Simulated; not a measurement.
Geometry relaxation of InH₅O₃ (part 1 of 2)

InH₅O₃, computed with RKS r2SCAN/def2-SVP.

The input holds or restrains some coordinates. It belongs to a series of runs on one base structure; here: pulled along the bonds that form and break, towards end B. Figures and captions count atoms from 1; the log counts them from 0 in places.

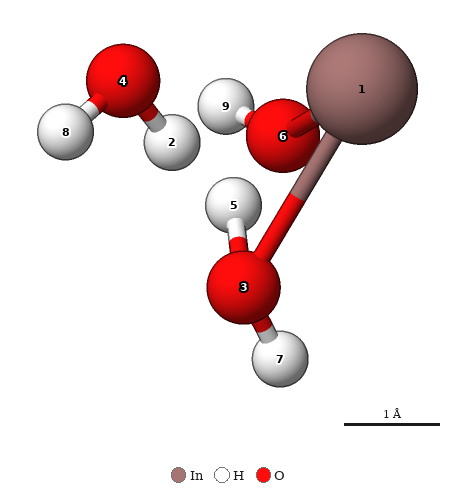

*The starting structure (ball-and-stick view, seen at a tilt; atoms are numbered from 1 in the order of the input). Sticks mark near contacts.*

Bond lengths as drawn: H–O 0.96 to 1.21 Å and In–O 2.43 to 2.48 Å.

The input
```yaml
crystal:
  periodic: [false, false, false]
  atoms:
    - { symbol: In, position_ang: [-0.3463, -0.9418, -1.7167] }
    - { symbol: H, position_ang: [-0.3878, -0.1557, 0.4275] }
    - { symbol: O, position_ang: [0.0569, 1.2248, -0.5815] }
    - { symbol: O, position_ang: [-1.3149, -0.5298, 0.5978] }
    - { symbol: H, position_ang: [0.4333, 0.246, 0.0308] }
    - { symbol: O, position_ang: [1.2138, -0.7633, 0.1421] }
    - { symbol: H, position_ang: [0.8416, 1.7563, -0.723] }
    - { symbol: H, position_ang: [-1.8712, 0.2295, 0.7883] }
    - { symbol: H, position_ang: [1.3746, -1.0661, 1.0348] }
basis:
  gaussian: { orbitals: def2-SVP }
hamiltonian:
  xc: r2scan
relax:
  f_tol: 0.15
  max_steps: 25
  restrain:
    - { distance: [0, 5], at: 2.08, k: 30.0 }
    - { distance: [4, 1], at: 0.62, k: 30.0 }
    - { distance: [0, 1], at: 3.03, k: 30.0 }
    - { distance: [4, 5], at: 2.27, k: 30.0 }
output:
  orbitals: {}
```

Machine: 2 threads of Arm Neoverse V1, 24 GiB of memory available, shared host.

Command:
```bash
dft run input.yaml --threads 2 --pin off --max-ram 3072MiB --backend cpu --events-out ev --progress --plain --runs-dir out
```

The program's output
```
The last accepted step is kept in [file] (removed where the run ends without a failure and the disk answers)
Engine: dft, aarch64-unknown-linux-gnu
Functional definition: r2SCAN
  parameter k0 = 0.174
  parameter k1 = 0.065
  parameter a1 = 4.9479
  exchange = r2scan_x(k0 = k0, k1 = k1, a1 = a1)
  correlation = r2scan_c
1035 factors; their error is unknown
mean field evaluation 1: about -11379.2575 eV, gradient 7.9e1 eV
mean field evaluation 2: about -11282.1074 eV, gradient 2.0e2 eV
mean field evaluation 4: about -11389.5640 eV, gradient 2.0e1 eV
mean field evaluation 8: about -11390.3042 eV, gradient 9.9e-2 eV
mean field evaluation 16: about -11390.2890 eV, gradient 1.4e-5 eV
mean field -11390.28899072 eV, -418.5853997938 hartree, gradient 1.4e-5 eV, S^2 0.000000; 0 other end points of the search recorded, 0 dependent functions left out
the calculation of the forces begins
reference -11390.28900287 eV, -418.5854002403 hartree; 25, 25 occupied and 68, 68 virtual orbitals, 1035 factors
relax step   1: F+E_penalty+E_count = -11390.28899072 eV  Δ(F+E_penalty+E_count) = +0.000e0 eV  max|allowed force component| = 4.325e0 eV/Å  E_restraint = 27.02283719 eV  max|allowed force component, restraints' pulls added| = 2.366e1 eV/Å  Δτ_max = 0.0000 Å  (28 SCF iters, accepted)
  distance In 0 - O 5 = 2.4333 Å
  distance H 4 - H 1 = 0.9965 Å
  distance In 0 - H 1 = 2.2841 Å
  distance H 4 - O 5 = 1.2807 Å
these checks for a lower state are left out or cut short: starts, cluster_reference, orbital_swaps, neighbouring_geometries, increment
1035 factors; their error is unknown
mean field -11389.87974325 eV, -418.5703602268 hartree, gradient 5.1e-6 eV, S^2 0.000000; 0 other end points of the search recorded, 0 dependent functions left out
[... from here on the field's lines of each further geometry are left out, up to the last ...]
relax step   2: F+E_penalty+E_count = -11389.87974325 eV  Δ(F+E_penalty+E_count) = +4.092e-1 eV  max|allowed force component| = 3.976e0 eV/Å  E_restraint = 13.06113104 eV  max|allowed force component, restraints' pulls added| = 1.599e1 eV/Å  Δτ_max = 0.1950 Å  (35 SCF iters, accepted)
relax step   3: F+E_penalty+E_count = -11389.53755446 eV  Δ(F+E_penalty+E_count) = +3.422e-1 eV  max|allowed force component| = 4.128e0 eV/Å  E_restraint = 5.29036558 eV  max|allowed force component, restraints' pulls added| = 7.999e0 eV/Å  Δτ_max = 0.1947 Å  (36 SCF iters, accepted)
relax step   4: F+E_penalty+E_count = -11389.35527404 eV  Δ(F+E_penalty+E_count) = +1.823e-1 eV  max|allowed force component| = 4.402e0 eV/Å  E_restraint = 1.27933899 eV  max|allowed force component, restraints' pulls added| = 2.045e0 eV/Å  Δτ_max = 0.1950 Å  (34 SCF iters, accepted)
relax step   5: F+E_penalty+E_count = -11389.49440066 eV  Δ(F+E_penalty+E_count) = -1.391e-1 eV  max|allowed force component| = 5.057e0 eV/Å  E_restraint = 0.81314366 eV  max|allowed force component, restraints' pulls added| = 1.103e0 eV/Å  Δτ_max = 0.1918 Å  (35 SCF iters, accepted)
relax step   6: F+E_penalty+E_count = -11389.56772299 eV  Δ(F+E_penalty+E_count) = -7.332e-2 eV  max|allowed force component| = 4.963e0 eV/Å  E_restraint = 0.74569148 eV  max|allowed force component, restraints' pulls added| = 1.634e0 eV/Å  Δτ_max = 0.1912 Å  (35 SCF iters, accepted)
relax step   7: F+E_penalty+E_count = -11389.66141985 eV  Δ(F+E_penalty+E_count) = -9.370e-2 eV  max|allowed force component| = 4.960e0 eV/Å  E_restraint = 0.74120366 eV  max|allowed force component, restraints' pulls added| = 1.149e0 eV/Å  Δτ_max = 0.2000 Å  (31 SCF iters, accepted)
relax step   8: F+E_penalty+E_count = -11389.74269486 eV  Δ(F+E_penalty+E_count) = -8.128e-2 eV  max|allowed force component| = 5.395e0 eV/Å  E_restraint = 0.73373982 eV  max|allowed force component, restraints' pulls added| = 1.676e0 eV/Å  Δτ_max = 0.1950 Å  (34 SCF iters, accepted)
relax step   9: F+E_penalty+E_count = -11389.79072575 eV  Δ(F+E_penalty+E_count) = -4.803e-2 eV  max|allowed force component| = 5.512e0 eV/Å  E_restraint = 0.68784342 eV  max|allowed force component, restraints' pulls added| = 5.359e-1 eV/Å  Δτ_max = 0.2000 Å  (31 SCF iters, accepted)
relax step  10: F+E_penalty+E_count = -11389.82275581 eV  Δ(F+E_penalty+E_count) = -3.203e-2 eV  max|allowed force component| = 5.310e0 eV/Å  E_restraint = 0.70372068 eV  max|allowed force component, restraints' pulls added| = 1.031e0 eV/Å  Δτ_max = 0.1943 Å  (36 SCF iters, accepted)
relax step  11: F+E_penalty+E_count = -11389.86243584 eV  Δ(F+E_penalty+E_count) = -3.968e-2 eV  max|allowed force component| = 5.344e0 eV/Å  E_restraint = 0.70571412 eV  max|allowed force component, restraints' pulls added| = 2.734e-1 eV/Å  Δτ_max = 0.1998 Å  (34 SCF iters, accepted)
relax step  12: F+E_penalty+E_count = -11389.86603917 eV  Δ(F+E_penalty+E_count) = -3.603e-3 eV  max|allowed force component| = 5.363e0 eV/Å  E_restraint = 0.70575009 eV  max|allowed force component, restraints' pulls added| = 2.177e-1 eV/Å  Δτ_max = 0.0217 Å  (29 SCF iters, accepted)
the calculation of the forces begins
reference -11389.87269023 eV, -418.5701010328 hartree; 25, 25 occupied and 68, 68 virtual orbitals, 1035 factors
relax step  13: F+E_penalty+E_count = -11389.87267830 eV  Δ(F+E_penalty+E_count) = -6.639e-3 eV  max|allowed force component| = 5.416e0 eV/Å  E_restraint = 0.70477193 eV  max|allowed force component, restraints' pulls added| = 4.817e-2 eV/Å  Δτ_max = 0.0661 Å  (30 SCF iters, accepted)
  distance In 0 - O 5 = 2.0874 Å
  distance H 4 - H 1 = 0.8364 Å
  distance In 0 - H 1 = 3.0258 Å
  distance H 4 - O 5 = 2.2801 Å
1035 factors; their error is unknown
mean field evaluation 128: about -11389.8727 eV, gradient 5.8e-5 eV
```

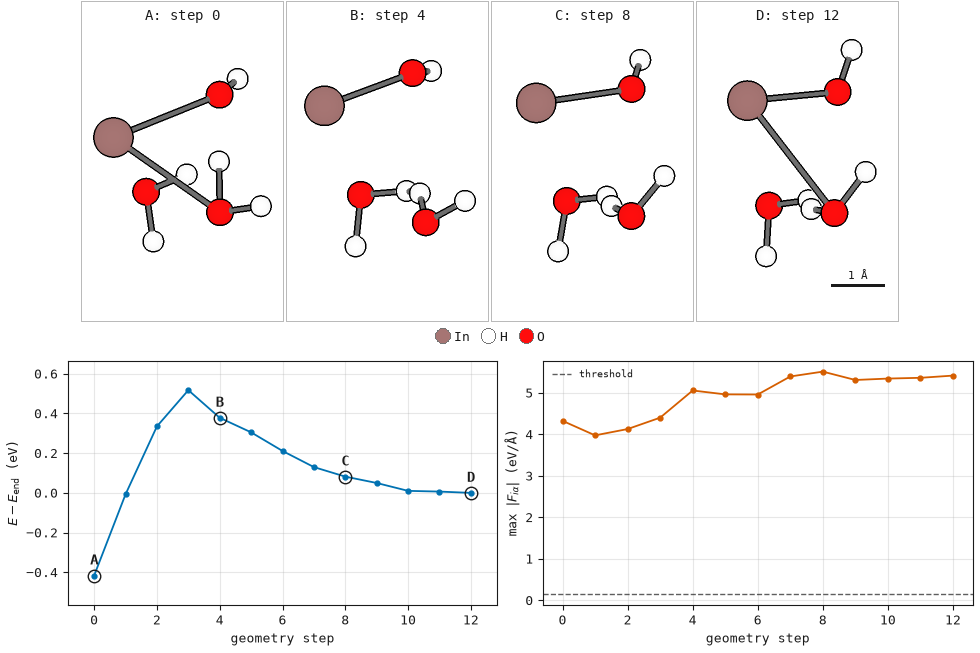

*Frames of the restrained relaxation (ball-and-stick view, seen at a tilt) above the curves, on which the letters mark them (the first geometry is step 0 here and step 1 in the log).*

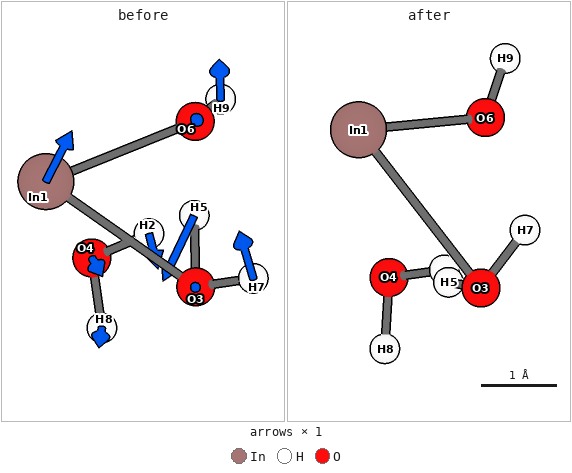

*Before (left) and after (right) the restrained relaxation, at one scale (ball-and-stick view, seen at a tilt). The blue arrows give the displacements, at true length.*

The atom that moves furthest after the best rigid fit is H5 (1.00 Å). Largest moves by element: H 1.00 Å, In 0.83 Å, O 0.37 Å. Distances before and after: In1–O6 2.433 → 2.087 Å, In1–O3 2.479 → 2.722 Å, O3–H5 1.214 → 1.006 Å, H2–H5 0.996 → 0.836 Å. Among the angles that change: In1–O3–H7 123.4° → 75.9°, In1–O6–H9 142.9° → 124.7°, In1–O3–H5 65.0° → 77.7°. The energy rises by 0.416 eV in 12 geometry steps. The largest force component goes from 4.3 to 5.4 eV/Å. (Atoms are counted from 1 in the order of the input.)

```
mean field -11389.87267830 eV, -418.5701005946 hartree, gradient 1.7e-5 eV, S^2 0.000000; 1 other end points of the search recorded, 0 dependent functions left out
the calculation of the forces begins
reference -11389.87269023 eV, -418.5701010328 hartree; 25, 25 occupied and 68, 68 virtual orbitals, 1035 factors
Total energy: -11389.87269023 eV, -418.5701010328 hartree
Atom 0 at     0.332538    -1.167004    -1.852102 Å, force    -0.162957     0.015496    -0.124369 eV/Å
Atom 1 at    -0.626324     0.263119     0.636024 Å, force    -1.387392    -3.355916     5.312895 eV/Å
Atom 2 at     0.101216     1.274810    -0.671642 Å, force    -0.048167     0.014785     0.002182 eV/Å
Atom 3 at    -1.429002    -0.267591     0.908202 Å, force    -0.007620    -0.003160    -0.001076 eV/Å
Atom 4 at    -0.442039     0.688286    -0.060226 Å, force     1.213444     3.499358    -5.415674 eV/Å
Atom 5 at     1.316418    -0.763153    -0.055947 Å, force     0.377409    -0.124234     0.234475 eV/Å
Atom 6 at     0.985913     0.949421    -0.379349 Å, force     0.015079    -0.040227    -0.001587 eV/Å
Atom 7 at    -2.099108     0.419414     1.046795 Å, force     0.006890     0.003072    -0.007110 eV/Å
Atom 8 at     1.860388    -1.397402     0.428345 Å, force    -0.006685    -0.009175     0.000263 eV/Å
Dipole moment:     0.010678    -0.083398     0.105368 e Å
```

Trajectory as extended XYZ (Å, eV, eV/Å), 13 frames, from step=1 to step=13
```
9
Properties=species:S:1:pos:R:3:forces:R:3 step=1 energy=-11390.28899
In   -0.3463   -0.9418   -1.7167    0.1341  -0.0322  -0.1444
H    -0.3878   -0.1557    0.4275   -3.3331  -1.5093   2.3644
O     0.0569    1.2248   -0.5815   -0.9891  -0.8475   0.0919
O    -1.3149   -0.5298    0.5978    0.2046  -0.6268  -0.1627
H     0.4333    0.2460    0.0308    4.3254   2.4058  -1.5134
O     1.2138   -0.7633    0.1421   -0.6456   0.5056  -0.9204
H     0.8416    1.7563   -0.7230    0.5374   0.0210  -0.0602
H    -1.8712    0.2295    0.7883   -0.1115   0.4568  -0.1474
H     1.3746   -1.0661    1.0348   -0.1222  -0.3734   0.4921
9
Properties=species:S:1:pos:R:3:forces:R:3 step=2 energy=-11389.87974
In   -0.2489   -1.0026   -1.8056    0.4601   0.0354   0.9407
H    -0.3501   -0.0657    0.5963   -3.9756  -3.0822   2.3196
O     0.0294    1.2463   -0.5987   -0.4168  -0.8357   0.5420
O    -1.2949   -0.5180    0.5987    0.8909   0.2910   0.2318
H     0.2913    0.3594    0.0512    3.9336   3.0495  -3.5038
O     1.2272   -0.9197    0.0699   -0.7993   0.9096   0.2215
H     0.8437    1.7520   -0.7228    0.2790  -0.2457   0.1181
H    -1.8772    0.2281    0.7862   -0.2275   0.2262  -0.1161
H     1.3796   -1.0799    1.0249   -0.1445  -0.3481  -0.7539
```

The r2SCAN/def2-SVP relaxation behind this (9 atoms in its input) needed 41 s of wall time on 2 threads of Arm Neoverse V1. The machine was shared, so the time is rough. The program was a development build.
